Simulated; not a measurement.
# CH5BFN: rigid torsion scan from a Python script

The task is a rigid torsion scan, for CH5BFN.

Program: an electronic-structure code, driven from Python. Level of theory: CAM-B3LYP/def2-SVP. These are calculated values, not measurements.

### 1 Starting point

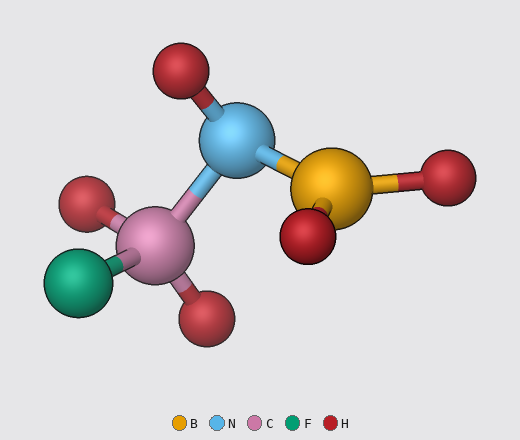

The structure that the script starts from, seen from a chosen angle (boron amber, nitrogen blue, carbon pink, fluorine teal, hydrogen red).

The script holds or builds the structure itself.

### 2 The script

File torsion.py:

```python
"""Energy of CH5BFN as one group turns about a bond."""

import dft as az
from ase import Atoms

config = {
    "basis": "def2-SVP",
    "functional": "cam_b3lyp",
    "fmax": 0.02,
}


def main() -> None:
    atoms = Atoms(["B", "N", "C", "F", "H", "H", "H", "H", "H"], positions=[
        [-0.4093, 1.0481, -0.6972],
        [0.3401, 0.5072, 0.4541],
        [0.0429, -0.9206, 0.5812],
        [0.6213, -1.6127, -0.5081],
        [-0.2883, 0.6895, -1.8279],
        [-1.2256, 1.9847, -0.5147],
        [1.3842, 0.6345, 0.2322],
        [-0.9745, -1.0948, 0.7193],
        [0.5977, -1.2822, 1.5439],
    ])

    # start the scan from a relaxed geometry
    first = (
        az.Crystal.molecule_from_ase(atoms).calculation()
        .basis(gaussian=config["basis"])
        .functional(config["functional"])
        .relax(force_tolerance=config["fmax"], max_steps=80)
    )
    atoms.positions = first.run(threads=1).report["positions_ang"]

    start = atoms.get_dihedral(2, 1, 0, 4)
    energies = {}
    for turn in range(0, 360, 40):
        turned = atoms.copy()
        turned.set_dihedral(2, 1, 0, 4, start + turn, indices=[0, 4, 5])
        calculation = az.Crystal.molecule_from_ase(turned).calculation()
        calculation = calculation.basis(gaussian=config["basis"])
        calculation = calculation.functional(config["functional"])
        energies[round((start + turn) % 360)] = calculation.run(threads=1).report["free_energy_ev"]
    floor = min(energies.values())
    print("dihedral C2-N1-B0-H4 (deg)   E - E(min) (eV)")
    for angle, e in sorted(energies.items()):
        print(f"{angle:8d} {(e - floor):14.3f}  " + "#" * int(30 * (e - floor) / max(max(energies.values()) - floor, 1e-9)))


if __name__ == "__main__":
    main()
```

### 3 The calls as engine input

The package turns the script's settings into the engine's input (first run):

```yaml
crystal:
  periodic: [false, false, false]
  atoms:
    - { symbol: B, position_ang: [-0.4093, 1.0481, -0.6972] }
    - { symbol: "N", position_ang: [0.3401, 0.5072, 0.4541] }
    - { symbol: C, position_ang: [0.0429, -0.9206, 0.5812] }
    - { symbol: F, position_ang: [0.6213, -1.6127, -0.5081] }
    - { symbol: H, position_ang: [-0.2883, 0.6895, -1.8279] }
    - { symbol: H, position_ang: [-1.2256, 1.9847, -0.5147] }
    - { symbol: H, position_ang: [1.3842, 0.6345, 0.2322] }
    - { symbol: H, position_ang: [-0.9745, -1.0948, 0.7193] }
    - { symbol: H, position_ang: [0.5977, -1.2822, 1.5439] }
basis:
  gaussian:
    orbitals: def2-SVP
hamiltonian:
  xc: cam_b3lyp
relax:
  f_tol: 0.02
  max_steps: 80
```

### 4 Launch

Command:

```
$ python torsion.py
```

Standard output:

```text
dihedral C2-N1-B0-H4 (deg)   E - E(min) (eV)
      22          0.140  ##
      62          1.087  ####################
     102          1.569  #############################
     142          0.531  ##########
     182          0.000
     222          0.533  ##########
     262          1.571  ##############################
     302          1.084  ####################
     342          0.140  ##
```

Wall time 72 s (1 thread of Arm Neoverse V1, shared host); peak memory 0.24 GiB.

### 5 How the relaxation of run 0 went

Relaxation path:

| step | E - E(step 1) (eV) | largest force component (eV/Å) |
| --- | --- | --- |
| 1 | 0.0000 | 5.3758 |
| 2 | -0.3448 | 1.0958 |
| 3 | -0.3915 | 0.6206 |
| 4 | -0.5049 | 0.4232 |
| 5 | -0.6668 | 0.7863 |
| 6 | -0.9273 | 1.0706 |
| 7 | -1.2142 | 1.1989 |
| 8 | -1.5017 | 0.5603 |
| 9 | -1.6773 | 0.5308 |
| 10 | -1.7515 | 0.5853 |
| 11 | -1.7373 | 1.3609 |
| 12 | -1.8055 | 0.3522 |
| 13 | -1.8132 | 0.3529 |
| 14 | -1.8048 | 0.5673 |
| 15 | -1.8204 | 0.0810 |
| 16 | -1.8207 | 0.0124 |

Step 1 is the start. Steps 11, 14 were tried and not accepted.

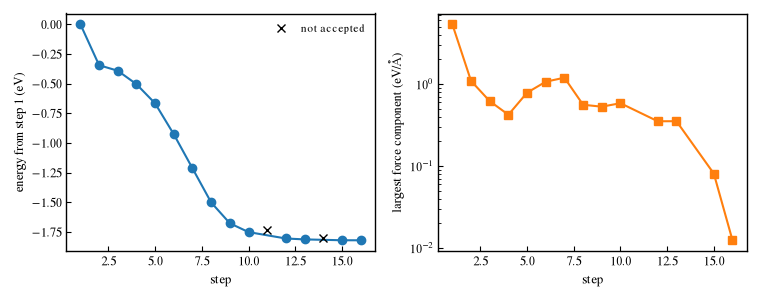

Energy and largest force along the relaxation.

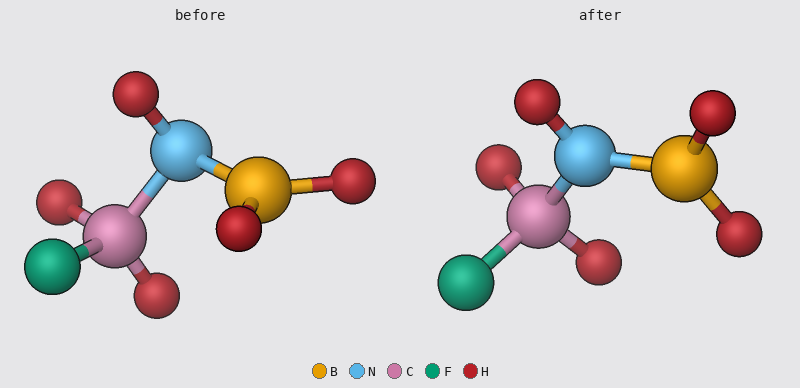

Before and after, at one scale.

Before: Bond lengths: B1–N2 1.476 Å, N2–C3 1.464 Å, C3–F4 1.414 Å, B1–H5 1.192 Å, B1–H6 1.256 Å, N2–H7 1.075 Å, C3–H8 1.041 Å, C3–H9 1.168 Å. Angles: B1–N2–C3 108.8°, B1–N2–H7 106.8°, C3–N2–H7 109.3°, N2–B1–H5 125.3°, N2–B1–H6 119.3°, H5–B1–H6 115.3°, N2–C3–F4 109.1°, N2–C3–H8 111.9°, N2–C3–H9 106.1°, F4–C3–H8 114.8°, F4–C3–H9 106.8°, H8–C3–H9 107.6°.

After: Bond lengths: B1–N2 1.393 Å, N2–C3 1.423 Å, C3–F4 1.373 Å, B1–H5 1.205 Å, B1–H6 1.206 Å, N2–H7 1.016 Å, C3–H8 1.100 Å, C3–H9 1.103 Å. Angles: B1–N2–C3 126.2°, B1–N2–H7 119.7°, C3–N2–H7 114.0°, N2–B1–H5 119.0°, N2–B1–H6 118.7°, H5–B1–H6 122.2°, N2–C3–F4 111.2°, N2–C3–H8 108.8°, N2–C3–H9 111.1°, F4–C3–H8 108.7°, F4–C3–H9 107.0°, H8–C3–H9 109.8°.

Run 0 is this relaxation; the runs after it count from 1.

### 6 What each run gave

One row for each of the 9 runs:

```csv
run,turn (°),energy from run 1 (eV),SCF cycles,CPU time (s)
1,0,0.0000,14,1.7
2,40,0.5327,16,1.9
3,80,1.5711,17,1.9
4,120,1.0839,17,1.9
5,160,0.1397,15,1.8
6,200,0.1403,15,1.8
7,240,1.0874,17,1.9
8,280,1.5695,17,1.9
9,320,0.5306,16,1.9
```

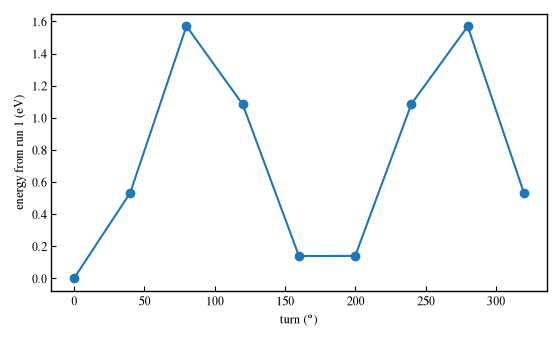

Energy against turn; lines join the points.

### 7 Summary of results

| quantity | value |
| --- | --- |
| runs compared | 9 |
| range of energy | 1.571 eV |
| lowest point, turn (°) | 0 |

What this shows: The lowest point is at 182° and the highest at 262°, 1.571 eV (151.6 kJ/mol) above it, with the rest of the molecule held. Run 0: The relaxation took 13 moves; the largest shift is 1.448 Å, of atom 5 (H). So large a move can change the bonding: the results belong to the relaxed structure. The scan is rigid and the energies are electronic, in a modest basis. With rigid groups the curve can differ much from the relaxed path, the start wasn't checked as a minimum of this torsion, and equivalent turns needn't return to the same energy.
